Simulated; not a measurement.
# Breaking a chain at one bond: linear P chain

Runs of a linear P chain, by RPBE; each point is a run of its own. Both spins are treated alike. The vertical scale is logarithmic.

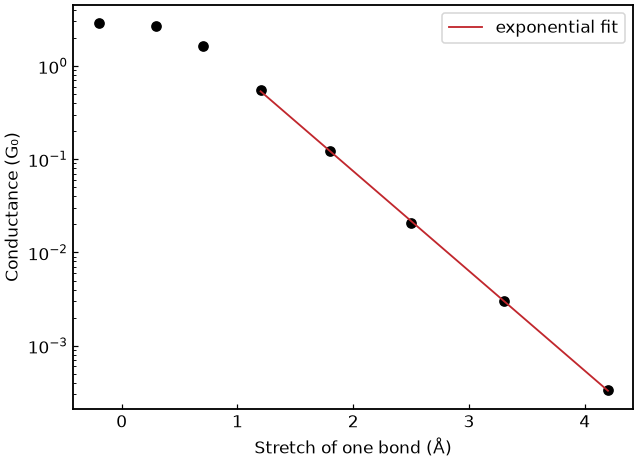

With the bond near its usual length the chain conducts 2.89 G₀; stretched by 4.2 Å it has 0.00033 G₀ left. Beyond 0.9 Å of stretch the conductance falls by a factor e for every 0.41 Å, which is a decay of β = 2.46 per Å. Single conductances are uncertain: the largest of the program's own error estimates, for the leads' distance from neutral, reaches 15 %, and others add to it.

| Stretch of one bond (Å) | Conductance (G₀) |
| --- | --- |
| −0.2 | 2.9 |
| 0.3 | 2.7 |
| 0.7 | 1.6 |
| 1.2 | 0.55 |
| 1.8 | 0.12 |
| 2.5 | 0.021 |
| 3.3 | 0.0030 |
| 4.2 | 0.00033 |

Unless a measurement is named, the values are calculated.

Measured cost of this study's runs, whether or not they are used above (SCF, transmission and DOS, RPBE, P, 15 atoms, k-mesh 1×1×4, cutoff 420 eV): 8 runs, 17 to 22 s each, on 4 threads of Intel Xeon Platinum 8488C (Sapphire Rapids), shared host.
